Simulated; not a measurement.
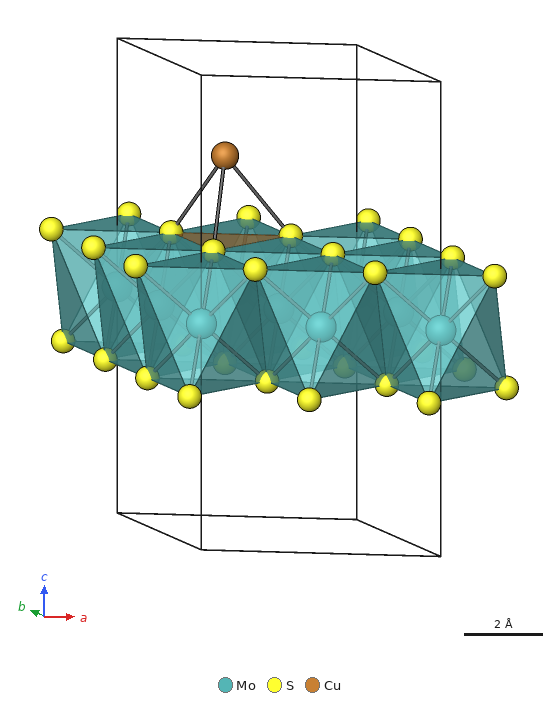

**Figure 1.** The input geometry (polyhedral view of the cell of the calculation, with the vacuum cut short, seen slightly off an axis; polyhedra are completed across the faces of the cell). An atom can appear more than once, as a periodic image.

**Run report: CuMo4S8, single-point calculation (part 1 of 2)**

- system: CuMo4S8 (slab, 13 atoms in the cell)
- method: DFT PBE+D3(BJ), scalar-relativistic, plane waves, PAW, PAW set soft_1, spin-polarised

Figures and captions count atoms from 1; the log counts them from 0 in places.

Input file:
```yaml
crystal:
  lattice:
    - [6.2696385144, 0.0, 0.0]
    - [-3.1348192572, 5.4296662261, 0.0]
    - [0.0, 0.0, 20.3189729324]
  atoms:
    - { symbol: Mo, position: [0.0, 0.0, 0.2760713588] }
    - { symbol: Mo, position: [0.0, 0.5, 0.2760713588] }
    - { symbol: Mo, position: [0.5, 0.0, 0.2760713588] }
    - { symbol: Mo, position: [0.5, 0.5, 0.2760713588] }
    - { symbol: S, position: [0.1666666667, 0.3333333333, 0.3552823736] }
    - { symbol: S, position: [0.1666666667, 0.8333333333, 0.3552823736] }
    - { symbol: S, position: [0.6666666667, 0.3333333333, 0.3552823736] }
    - { symbol: S, position: [0.6666666667, 0.8333333333, 0.3552823736] }
    - { symbol: S, position: [0.3333333333, 0.1666666667, 0.1968603439] }
    - { symbol: S, position: [0.3333333333, 0.6666666667, 0.1968603439] }
    - { symbol: S, position: [0.8333333333, 0.1666666667, 0.1968603439] }
    - { symbol: S, position: [0.8333333333, 0.6666666667, 0.1968603439] }
    - { symbol: Cu, position: [0.3333333333, 0.6666666667, 0.4635555628], spin: 1.0 }
basis:
  ecutwfc: 420
kpoints:
  mp_grid: { grid: [6, 6, 1] }
hamiltonian:
  xc: pbe
  pseudopotentials: { kind: paw, paw: { folder: soft_1 } }
  dispersion: d3bj
scf:
  occupations: { method: gaussian, width: 0.1 }
output:
  forces: true
  eigenvalues: true
  populations: true
  write_density: true
  write_potential: true
  elf: true
  volumetric_format: npy
magnetization:
  spin_polarized: true
efield:
  axis: 3
  dipole_correction: true
  ramp_width: 0.04
```

Run on 2 threads of Arm Neoverse N1, 98 GiB of memory available, shared host.

Launch command:
```bash
dft run input.yaml --threads 2 --pin off --max-ram 6144MiB --backend cpu --events-out ev --progress --plain --runs-dir out
```

Log:
```
Engine: dft, aarch64-unknown-linux-gnu
Pseudopotentials: kind: paw
Pseudopotential: Mo, paw, valence charge 14, recommended cutoff 420 eV (normal), [file]
Pseudopotential: S, paw, valence charge 6, recommended cutoff 420 eV (normal), [file]
Pseudopotential: Cu, paw, valence charge 19, recommended cutoff 420 eV (normal), [file]
Functional definition: PBE
  parameter kappa = 0.804
  parameter beta = 0.06672455060314922
  exchange = pbe_x(kappa = kappa, mu = beta*pi^2/3)
  correlation = pbe_c(beta = beta)
Crystal: 13 atoms, lattice volume = 691.699 Å³
Basis set: ecut = 420 eV, 13567 PW (Γ), exchange–correlation on 90×90×288 points (8 copies of the dense FFT grid, shifted against one another)
Bands: 75, of which v1, the nominal top of the filled ones, is band 62 counted from 1 (61 counted from 0)
Symmetry: 6 space group operations
k-points: 7 of 36 (time reversal used)
Non-local potential: Mo, projectors of the file, l = 0: 3, l = 1: 2, l = 2: 2, l = 3: 1
Non-local potential: S, projectors of the file, l = 0: 2, l = 1: 2, l = 2: 1
Non-local potential: Cu, projectors of the file, l = 0: 3, l = 1: 2, l = 2: 3, l = 3: 1
PAW form: soft (Blöchl's): semilocal exchange-correlation on the pseudo side does not see the compensation charge
PAW one-centre angular grid: Mo, 590 points (default); XC on 64 Gauss nodes
PAW one-centre angular grid: S, 110 points (default); XC on 64 Gauss nodes
PAW one-centre angular grid: Cu, 590 points (default); XC on 64 Gauss nodes
Initial density: superposition of atomic densities (neutral atoms: chi_scale 0, normalization atom)
Starting moments: Σ|m| = 1 μB on 1 of 13 sites
Initial wavefunctions: pseudopotential atomic-orbital guess
Functional: x = pbe(κ = 0.804, μ = 0.2195149727645171), c = pbe(β = 0.06672455060314922)
SCF iter   1: F=—  HF=-33683.294360 eV  |F-HF|=—  |Δ(HF+E_count)|=         —  Δρ=1.33e-1 (↑3.13e-2 ↓1.33e-1)  dr2=2.66e2  dr2_m=1.86e1  M=3.903 μB ∫|m|=3.965 μB  β_m=1.00  ethr=3.10e-3  p=0.000 e·Å  D=7.15e-7 V/Å  ΔV_dip=-0.00 eV  dr2_dipole=3.87e1  V_vac-E_F(+/−)=4.76/4.76 eV  ⟨swp⟩=9.9  Hψ=5491  notcnv=0
efield: sawtooth ramp at fractional position 0.8102 (placed from the atoms, in the widest stretch of the axis that holds none; the zero of the levels goes with the place), width 0.0400; the density the first Hamiltonian is built on has a dipole p = 0.000 e·Å; the dipole correction subtracts the counter field D = 7.15e-7 V/Å, which shifts the + side's vacuum level by -0.00 eV against the − side's; the planar-averaged density in the ramp window peaks in size at 5.6e-6 e/Å³
preconditioner: auto → LDOS  [metal: Δε(μ)=0.012 eV  Ē_g=7.656 eV  σ=0.100 eV  W_gap=0.07  n_scr=96 (ndim 8)  ℏωp=12.9 eV  f_vac=0.622  D(μ)=17.91/eV (n_scr^D=110)]
spin=Collinear: LDOS preconditioning applied to the charge; magnetization (m = ρ↑ − ρ↓) channel mixes plain (no charge-response kernel on spin).
SCF iter   2: F=—  HF=-33671.152966 eV  |F-HF|=—  |Δ(HF+E_count)|=    1.21e1  Δρ=1.07e-1 (↑7.38e-2 ↓1.07e-1)  dr2=3.11e2  dr2_m=1.83e0  M=5.182 μB ∫|m|=5.484 μB  β_m=1.00  ethr=3.10e-3  p=0.141 e·Å  D=3.68e-2 V/Å  ΔV_dip=-0.75 eV  dr2_dipole=3.94e1  V_vac-E_F(+/−)=4.02/4.77 eV  ⟨swp⟩=3.4  Hψ=2330  notcnv=0  defer=49  κ⁻¹=1.0e0(r=1)
SCF iter   3: F=—  HF=-33683.001565 eV  |F-HF|=—  |Δ(HF+E_count)|=    1.18e1  Δρ=1.03e-1 (↑9.39e-2 ↓1.03e-1)  dr2=3.88e2  dr2_m=1.54e-1  M=5.432 μB ∫|m|=5.772 μB  β_m=1.00  ethr=3.10e-3  p=-0.172 e·Å  D=-4.49e-2 V/Å  ΔV_dip=0.91 eV  dr2_dipole=5.71e1  V_vac-E_F(+/−)=5.00/4.09 eV  ⟨swp⟩=3.7  Hψ=2723  notcnv=0  defer=42  κ⁻¹=3.4e-1(r=2)
SCF iter   4: F=—  HF=-33673.692444 eV  |F-HF|=—  |Δ(HF+E_count)|=    9.31e0  Δρ=9.37e-2 (↑9.37e-2 ↓4.28e-2)  dr2=1.26e2  dr2_m=9.36e0  M=3.354 μB ∫|m|=3.944 μB  β_m=0.30  ethr=3.10e-3  p=0.688 e·Å  D=1.80e-1 V/Å  ΔV_dip=-3.66 eV  dr2_dipole=5.13e0  V_vac-E_F(+/−)=2.20/5.86 eV  ⟨swp⟩=4.9  Hψ=2928  notcnv=0  defer=76  κ⁻¹=1.5e-3(r=3)
SCF iter   5: F=—  HF=-33675.938413 eV  |F-HF|=—  |Δ(HF+E_count)|=    2.25e0  Δρ=8.33e-2 (↑8.33e-2 ↓4.51e-2)  dr2=1.19e2  dr2_m=4.81e0  M=3.231 μB ∫|m|=3.780 μB  β_m=0.30  ethr=3.10e-3  p=0.760 e·Å  D=1.99e-1 V/Å  ΔV_dip=-4.04 eV  dr2_dipole=3.10e0  V_vac-E_F(+/−)=2.25/6.29 eV  ⟨swp⟩=2.9  Hψ=1758  notcnv=0  defer=58  κ⁻¹=1.5e-3(r=4)
SCF iter   6: F=—  HF=-33677.802813 eV  |F-HF|=—  |Δ(HF+E_count)|=    1.86e0  Δρ=7.71e-2 (↑7.71e-2 ↓4.90e-2)  dr2=1.20e2  dr2_m=2.46e0  M=3.176 μB ∫|m|=3.727 μB  β_m=0.30  ethr=3.10e-3  p=0.739 e·Å  D=1.93e-1 V/Å  ΔV_dip=-3.93 eV  dr2_dipole=3.27e0  V_vac-E_F(+/−)=2.22/6.15 eV  ⟨swp⟩=1.5  Hψ=1516  notcnv=0  defer=58  κ⁻¹=4.8e-5(r=5)
SCF iter   7: F=—  HF=-33683.625210 eV  |F-HF|=—  |Δ(HF+E_count)|=    5.82e0  Δρ=1.08e-1 (↑1.08e-1 ↓5.88e-2)  dr2=2.30e2  dr2_m=4.75e0  M=2.451 μB ∫|m|=3.204 μB  β_m=0.30  ethr=3.10e-3  p=0.499 e·Å  D=1.30e-1 V/Å  ΔV_dip=-2.65 eV  dr2_dipole=1.59e1  V_vac-E_F(+/−)=2.64/5.29 eV  ⟨swp⟩=3.2  Hψ=1930  notcnv=0  defer=71  κ⁻¹=3.2e-5(r=6)
SCF iter   8: F=—  HF=-33675.343998 eV  |F-HF|=—  |Δ(HF+E_count)|=    8.28e0  Δρ=7.65e-2 (↑4.63e-2 ↓7.65e-2)  dr2=2.31e1  dr2_m=2.26e1  M=0.032 μB ∫|m|=0.487 μB  β_m=0.30  ethr=3.10e-3  p=0.837 e·Å  D=2.19e-1 V/Å  ΔV_dip=-4.45 eV  dr2_dipole=7.82e0  V_vac-E_F(+/−)=1.49/5.94 eV  ⟨swp⟩=4.6  Hψ=3107  notcnv=0  defer=57  κ⁻¹=1.3e-5(r=7)
SCF iter   9: F=—  HF=-33675.088892 eV  |F-HF|=—  |Δ(HF+E_count)|=   2.55e-1  Δρ=5.70e-2 (↑2.95e-2 ↓5.70e-2)  dr2=1.53e1  dr2_m=1.12e1  M=0.027 μB ∫|m|=0.422 μB  β_m=0.30  ethr=3.10e-3  p=0.512 e·Å  D=1.34e-1 V/Å  ΔV_dip=-2.72 eV  dr2_dipole=4.34e0  V_vac-E_F(+/−)=2.76/5.48 eV  ⟨swp⟩=3.1  Hψ=1752  notcnv=0  defer=76  κ⁻¹=1.3e-5(r=8)
SCF iter  10: F=—  HF=-33675.263176 eV  |F-HF|=—  |Δ(HF+E_count)|=   1.74e-1  Δρ=4.36e-2 (↑1.88e-2 ↓4.36e-2)  dr2=1.20e1  dr2_m=5.61e0  M=0.036 μB ∫|m|=0.379 μB  β_m=0.30  ethr=3.10e-3  p=0.428 e·Å  D=1.12e-1 V/Å  ΔV_dip=-2.27 eV  dr2_dipole=3.36e0  V_vac-E_F(+/−)=3.15/5.42 eV  ⟨swp⟩=2.1  Hψ=1166  notcnv=0  defer=75  κ⁻¹=1.3e-5(r=8)
SCF iter  11: F=—  HF=-33674.838093 eV  |F-HF|=—  |Δ(HF+E_count)|=   4.25e-1  Δρ=3.11e-2 (↑1.17e-2 ↓3.11e-2)  dr2=2.63e0  dr2_m=2.76e0  M=0.285 μB ∫|m|=0.428 μB  β_m=0.30  ethr=3.10e-3  p=0.165 e·Å  D=4.32e-2 V/Å  ΔV_dip=-0.88 eV  dr2_dipole=1.01e-1  V_vac-E_F(+/−)=4.22/5.10 eV  ⟨swp⟩=2.7  Hψ=1466  notcnv=0  defer=76  κ⁻¹=3.6e-6(r=8)
SCF iter  12: F=—  HF=-33674.829881 eV  |F-HF|=—  |Δ(HF+E_count)|=   8.21e-3  Δρ=2.22e-2 (↑8.59e-3 ↓2.22e-2)  dr2=1.30e0  dr2_m=1.42e0  M=0.240 μB ∫|m|=0.360 μB  β_m=0.30  ethr=2.14e-3  p=0.137 e·Å  D=3.58e-2 V/Å  ΔV_dip=-0.73 eV  dr2_dipole=4.34e-3  V_vac-E_F(+/−)=4.35/5.08 eV  ⟨swp⟩=1.6  Hψ=1172  notcnv=0  defer=78  κ⁻¹=4.5e-6(r=8)
SCF iter  13: F=—  HF=-33674.797487 eV  |F-HF|=—  |Δ(HF+E_count)|=   3.24e-2  Δρ=1.16e-2 (↑9.79e-3 ↓1.16e-2)  dr2=1.28e-1  dr2_m=7.07e-1  M=0.240 μB ∫|m|=0.336 μB  β_m=0.47  ethr=1.06e-3  p=0.192 e·Å  D=5.01e-2 V/Å  ΔV_dip=-1.02 eV  dr2_dipole=5.71e-3  V_vac-E_F(+/−)=4.23/5.24 eV  ⟨swp⟩=2.3  Hψ=1726  notcnv=0  defer=72
Mixer restart at iter 13: flushing history
spin-set hold released at iteration 13 (site moments contracting): the magnetisation degrees of freedom join the quasi-Newton model from the next iteration; the mixer history was flushed
SCF iter  14: F=—  HF=-33674.848313 eV  |F-HF|=—  |Δ(HF+E_count)|=   5.08e-2  Δρ=6.48e-3 (↑5.75e-3 ↓6.48e-3)  dr2=5.86e-2  dr2_m=2.28e-1  M=0.198 μB ∫|m|=0.275 μB  β_m=0.53  ethr=1.04e-4  p=0.196 e·Å  D=5.13e-2 V/Å  ΔV_dip=-1.04 eV  dr2_dipole=1.44e-3  V_vac-E_F(+/−)=4.18/5.22 eV  ⟨swp⟩=2.0  Hψ=1368  notcnv=0  defer=72
density mixer auto → msr1: a metal under ldos (density of states about μ 1.01 of a free-electron gas's, 96 screened modes)
SCF iter  15: F=—  HF=-33674.905682 eV  |F-HF|=—  |Δ(HF+E_count)|=   5.74e-2  Δρ=8.83e-4 (↑8.83e-4 ↓4.92e-4)  dr2=1.39e-2  dr2_m=5.53e-4  M=0.113 μB ∫|m|=0.153 μB  β_m=0.67  ethr=4.76e-5  p=0.212 e·Å  D=5.54e-2 V/Å  ΔV_dip=-1.12 eV  dr2_dipole=9.11e-5  V_vac-E_F(+/−)=4.06/5.18 eV  ⟨swp⟩=2.1  Hψ=1646  notcnv=0  defer=72
SCF iter  16: F=—  HF=-33674.921888 eV  |F-HF|=—  |Δ(HF+E_count)|=   1.62e-2  Δρ=1.52e-3 (↑1.28e-3 ↓1.52e-3)  dr2=3.11e-2  dr2_m=1.64e-4  M=0.090 μB ∫|m|=0.119 μB  β_m=0.52  ethr=1.13e-5  p=0.225 e·Å  D=5.88e-2 V/Å  ΔV_dip=-1.19 eV  dr2_dipole=7.36e-4  V_vac-E_F(+/−)=3.98/5.18 eV  ⟨swp⟩=3.1  Hψ=2134  notcnv=0  defer=66
SCF iter  17: F=—  HF=-33674.916585 eV  |F-HF|=—  |Δ(HF+E_count)|=   5.30e-3  Δρ=1.46e-4 (↑1.34e-4 ↓1.46e-4)  dr2=7.55e-4  dr2_m=4.72e-5  M=0.075 μB ∫|m|=0.099 μB  β_m=0.76  ethr=1.13e-5  p=0.229 e·Å  D=5.99e-2 V/Å  ΔV_dip=-1.22 eV  dr2_dipole=1.24e-4  V_vac-E_F(+/−)=3.96/5.18 eV  ⟨swp⟩=3.0  Hψ=1950  notcnv=0  defer=66
SCF iter  18: F=—  HF=-33674.916708 eV  |F-HF|=—  |Δ(HF+E_count)|=   1.23e-4  Δρ=8.42e-5 (↑7.40e-5 ↓8.42e-5)  dr2=1.54e-4  dr2_m=2.81e-5  M=0.061 μB ∫|m|=0.080 μB  β_m=0.88  ethr=6.14e-7  p=0.235 e·Å  D=6.14e-2 V/Å  ΔV_dip=-1.25 eV  dr2_dipole=2.57e-5  V_vac-E_F(+/−)=3.93/5.17 eV  ⟨swp⟩=2.1  Hψ=1382  notcnv=0  defer=66
SCF iter  19: F=—  HF=-33674.916802 eV  |F-HF|=—  |Δ(HF+E_count)|=   9.37e-5  Δρ=7.54e-5 (↑7.54e-5 ↓5.82e-5)  dr2=6.67e-5  dr2_m=1.27e-5  M=0.040 μB ∫|m|=0.051 μB  β_m=0.87  ethr=1.25e-7  p=0.241 e·Å  D=6.30e-2 V/Å  ΔV_dip=-1.28 eV  dr2_dipole=2.61e-6  V_vac-E_F(+/−)=3.90/5.18 eV  ⟨swp⟩=2.4  Hψ=1858  notcnv=0  defer=66
SCF iter  20: F=—  HF=-33674.916771 eV  |F-HF|=—  |Δ(HF+E_count)|=   3.03e-5  Δρ=4.24e-5 (↑4.24e-5 ↓3.85e-5)  dr2=2.23e-5  dr2_m=6.96e-6  M=0.030 μB ∫|m|=0.039 μB  β_m=0.93  ethr=5.42e-8  p=0.241 e·Å  D=6.32e-2 V/Å  ΔV_dip=-1.28 eV  dr2_dipole=1.33e-6  V_vac-E_F(+/−)=3.89/5.17 eV  ⟨swp⟩=2.7  Hψ=2185  notcnv=0  defer=66
SCF iter  21: F=—  HF=-33674.916792 eV  |F-HF|=—  |Δ(HF+E_count)|=   2.03e-5  Δρ=2.23e-5 (↑2.14e-5 ↓2.23e-5)  dr2=8.56e-6  dr2_m=1.99e-6  M=0.016 μB ∫|m|=0.020 μB  β_m=0.89  ethr=1.81e-8  p=0.242 e·Å  D=6.33e-2 V/Å  ΔV_dip=-1.29 eV  dr2_dipole=6.45e-8  V_vac-E_F(+/−)=3.89/5.17 eV  ⟨swp⟩=2.8  Hψ=1980  notcnv=0  defer=66
SCF iter  22: F=—  HF=-33674.916797 eV  |F-HF|=—  |Δ(HF+E_count)|=   5.33e-6  Δρ=1.59e-5 (↑1.59e-5 ↓1.49e-5)  dr2=5.53e-6  dr2_m=4.91e-7  M=0.008 μB ∫|m|=0.010 μB  β_m=0.82  ethr=6.96e-9  p=0.242 e·Å  D=6.32e-2 V/Å  ΔV_dip=-1.28 eV  dr2_dipole=1.08e-7  V_vac-E_F(+/−)=3.89/5.18 eV  ⟨swp⟩=2.3  Hψ=1789  notcnv=0  defer=66
SCF iter  23: F=—  HF=-33674.916798 eV  |F-HF|=—  |Δ(HF+E_count)|=   7.89e-7  Δρ=7.84e-6 (↑7.84e-6 ↓7.29e-6)  dr2=1.70e-6  dr2_m=1.20e-7  M=0.004 μB ∫|m|=0.005 μB  β_m=0.81  ethr=4.49e-9  p=0.242 e·Å  D=6.32e-2 V/Å  ΔV_dip=-1.28 eV  dr2_dipole=1.58e-7  V_vac-E_F(+/−)=3.89/5.17 eV  ⟨swp⟩=2.6  Hψ=1963  notcnv=0  defer=66
SCF iter  24: F=—  HF=-33674.916798 eV  |F-HF|=—  |Δ(HF+E_count)|=   5.19e-7  Δρ=2.99e-6 (↑2.39e-6 ↓2.99e-6)  dr2=2.41e-7  dr2_m=6.41e-9  M=0.001 μB ∫|m|=0.001 μB  β_m=0.74  ethr=1.38e-9  p=0.241 e·Å  D=6.32e-2 V/Å  ΔV_dip=-1.28 eV  dr2_dipole=1.65e-8  V_vac-E_F(+/−)=3.89/5.17 eV  ⟨swp⟩=2.1  Hψ=1642  notcnv=0  defer=66
SCF iter  25: F=—  HF=-33674.916798 eV  |F-HF|=—  |Δ(HF+E_count)|=   1.53e-7  Δρ=1.48e-6 (↑1.01e-6 ↓1.48e-6)  dr2=5.14e-8  dr2_m=1.19e-9  M=0.000 μB ∫|m|=0.000 μB  β_m=0.68  ethr=8.13e-11  p=0.241 e·Å  D=6.32e-2 V/Å  ΔV_dip=-1.28 eV  dr2_dipole=2.33e-9  V_vac-E_F(+/−)=3.89/5.17 eV  ⟨swp⟩=22.0  Hψ=9585  notcnv=0
SCF iter  26: F=—  HF=-33674.916799 eV  |F-HF|=—  |Δ(HF+E_count)|=   5.87e-8  Δρ=7.56e-7 (↑7.56e-7 ↓3.25e-7)  dr2=8.67e-9  dr2_m=5.55e-10  M=-0.000 μB ∫|m|=0.000 μB  β_m=0.76  ethr=4.18e-11  p=0.241 e·Å  D=6.32e-2 V/Å  ΔV_dip=-1.28 eV  dr2_dipole=8.34e-11  V_vac-E_F(+/−)=3.89/5.17 eV  ⟨swp⟩=10.0  Hψ=7049  notcnv=0
SCF iter  27: F=-33674.916799 eV  HF=-33674.916799 eV  |F-HF|=1.16e-9  |Δ(HF+E_count)|=   2.31e-8  Δρ=3.21e-7 (↑2.23e-7 ↓3.21e-7)  dr2=1.96e-9  dr2_m=4.59e-11  M=-0.000 μB ∫|m|=0.000 μB  ethr=7.05e-12  p=0.241 e·Å  D=6.32e-2 V/Å  ΔV_dip=-1.28 eV  dr2_dipole=4.69e-13  V_vac-E_F(+/−)=3.89/5.17 eV  ⟨swp⟩=9.3  Hψ=6385  notcnv=0
SCF 1 converged in 27 iterations: F = -33674.916799 eV  dr2 = 1.96e-9
  greatest PAW one-centre occupation: 1.000 electrons in one spin orbital (limit 2), on the Cu atom at site 12 (counted from 0), in its partial waves of l = 0
```

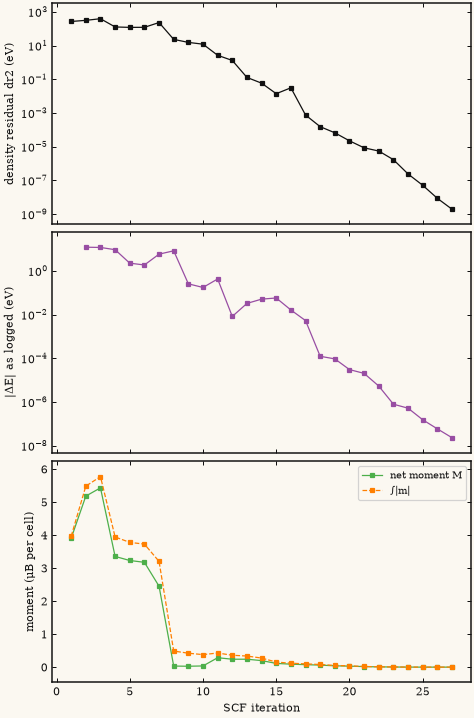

**Figure 2.** Convergence of the self-consistent field: density residual dr2, size of the energy change and magnetic moment against the SCF iteration. The residual comes down, with one marked jump up, by a factor of about 2, at step 16. The net moment goes from 3.9 to 0.0 μB per cell, with excursions between 0.0 and 5.4 on the way, and ∫|m| falls to zero.
